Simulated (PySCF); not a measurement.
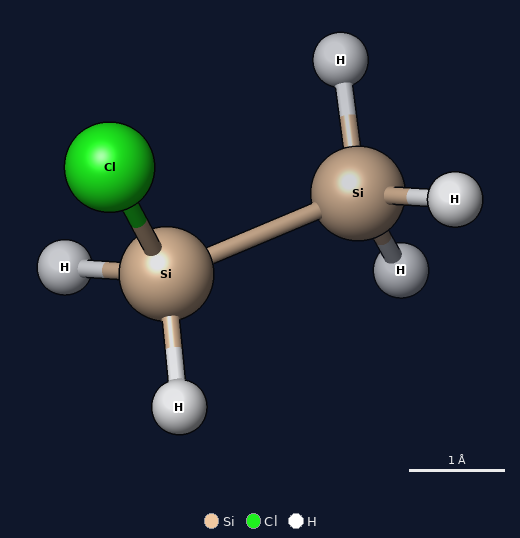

Fig. 1: The structure (ball-and-stick view, seen at a tilt). Bond lengths as drawn: Cl–Si 2.06 Å, H–Si 1.48 to 1.49 Å and Si–Si 2.34 Å.

# Frequency calculation, with input and output: Si$_{2}$H$_{5}$Cl

System: Si$_{2}$H$_{5}$Cl.
Method: RKS PBE0-D4/def2-TZVP, density fitting (PySCF 2.14.0).

The geometry comes from this level: PBE0-D4/def2-TZVP.

## Input file
```python
import json, numpy as np
from pyscf import gto, scf, dft, mp, cc
EV, BOHR = 27.211386245988, 0.529177210903
mol = gto.M(atom="""
Si -1.069066 0.579745 0.146985
Cl -0.130388 2.025686 -0.988322
H -1.928115 -0.220530 -0.761889
H -1.932077 1.274033 1.135737
Si 0.559126 -0.735100 1.189045
H 1.409337 0.120801 2.056509
H -0.102450 -1.775359 2.022673
H 1.404529 -1.394014 0.159992
""", basis="def2-tzvp", charge=0, spin=0, max_memory=8670, verbose=0)
def mean_field(mol, dm=None):
    mf = dft.RKS(mol, xc="pbe0").density_fit()
    mf.conv_tol = 1e-9; mf.grids.level = 4
    mf.kernel(dm0=dm)
    if not mf.converged: mf = mf.newton().run(mf.mo_coeff, mf.mo_occ)
    assert mf.converged
    return mf
def d4(mol):
    from pyscf.dispersion.dftd4 import DFTD4Dispersion
    real = gto.M(atom=[(mol.atom_pure_symbol(i), mol.atom_coord(i)) for i in range(8)], unit='B', charge=mol.charge, spin=None, basis='def2-svp', verbose=0)
    r = DFTD4Dispersion(real, xc="pbe0", atm=True).get_dispersion(grad=True); return r["energy"], r["gradient"]
def energy_and_gradient(mol, dm=None):
    mf = mean_field(mol, dm); e, g = d4(mol)
    return mf, (mf.e_tot + e) * EV, (mf.nuc_grad_method().kernel()[:8] + g) * EV / BOHR
out = {}
from pyscf.hessian import thermo
mf = mean_field(mol); n = mol.natm; h = mf.Hessian().kernel(); x0 = mol.atom_coords()
for i in range(n):
    for a in range(3):
        g = []
        for s in (1, -1):
            x = x0.copy(); x[i, a] += s * 0.005; g.append(d4(mol.set_geom_(x, unit='B', inplace=False))[1])
        h[i, :, a, :] += (g[0] - g[1]) / 0.01
for i in range(n): h[i, i] -= h[i].sum(0)  # translational sum rule: the analytic Hessian lacks the grid's response
w = thermo.harmonic_analysis(mol, h, imaginary_freq=False)['freq_wavenumber']; r = w[w > 0] * 1.239842e-4; T = [298.15, 498.15, 698.15, 898.15]
print("Vibrations: " + " ".join(f"{a:.2f}" for a in w) + f" cm⁻¹, zero-point energy {r.sum() / 2:.6f} eV")
A = [r.sum() / 2 + 8.617333e-5 * t * np.log(1 - np.exp(-r / 8.617333e-5 / t)).sum() for t in T]
out.update(energy=(mf.e_tot + d4(mol)[0]) * EV, converged=True, hessian=(h.transpose(0, 2, 1, 3).reshape(3 * n, -1) * EV / BOHR**2).round(5).tolist(), temperatures=T, free_energy=A)
out['s2'] = mf.spin_square()[0]; out['nelec'] = mol.nelec
print(f"Total energy {out['energy']:.6f} eV, <S^2> {out['s2']:.4f}")
json.dump(out, open("out.json", "w"), default=float)
```

Launch command:
```bash
OMP_NUM_THREADS=4 python run.py
```

## The program's output
```
Vibrations: 102.96 118.11 349.97 410.08 509.03 550.29 585.96 702.87 800.29 875.14 931.89 932.38 944.17 2214.00 2225.19 2230.42 2231.30 2240.59 cm⁻¹, zero-point energy 1.175037 eV
Total energy -28350.604751 eV, <S^2> 0.0000
```

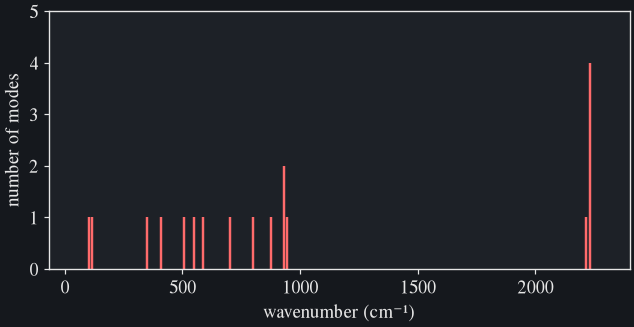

Fig. 2: Harmonic vibrational wavenumbers from the force constants; neighbouring modes closer than 10 cm⁻¹ are counted in one stick. 18 modes from 103 to 2241 cm⁻¹, none imaginary.

## Results in brief

- outcome: converged
- total energy: −28350.6048 eV
- hardware: 4 threads of Intel Xeon @ 2.50GHz, 180 GiB of memory available, shared host
- wall time: 4.2 min (CPU time 13 min)
- peak memory: 1.9 GiB
